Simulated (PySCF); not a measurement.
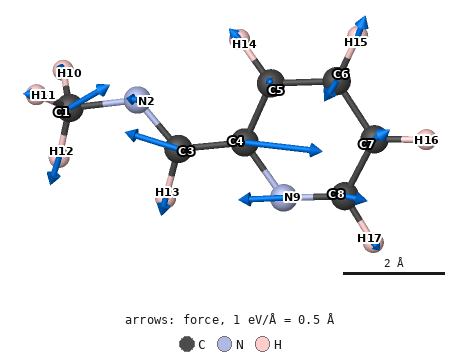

Starting geometry of C₇H₈N₂ with the computed forces as blue arrows. Style: ball-and-stick. Shown from a free direction.

The start comes from GFN2-xTB. Its atoms were then displaced at random by about 0.01 Å.

Computed with PBE0-D3(BJ)/def2-SVP geometry optimisation, gas phase in PySCF. 

> Is this structure relaxed? If not, where do the atoms go?

It isn't relaxed: the largest force vector, on C4, is 3.28 eV/Å. The final displacements follow the starting forces only in part (cosine between the two patterns 0.53). The energy falls by 0.220 eV in 8 geometry steps. H11 moves most after the best rigid fit: 0.066 Å. By element the largest moves are H 0.066 Å, C 0.043 Å, N 0.036 Å. Near-neighbour distances that change, for instance: C3–C4 1.409 → 1.475 Å, C1–H12 1.071 → 1.108 Å, C8–N9 1.299 → 1.329 Å, C6–H15 1.067 → 1.093 Å. Among the angles between lasting bonds that change: N2–C1–H11 105.6° → 109.5°, C5–C4–N9 119.6° → 123.0°, C3–C4–C5 124.1° → 121.2°. Cost: 57 s on 1 thread of AMD EPYC 9B45, with other jobs on the host.
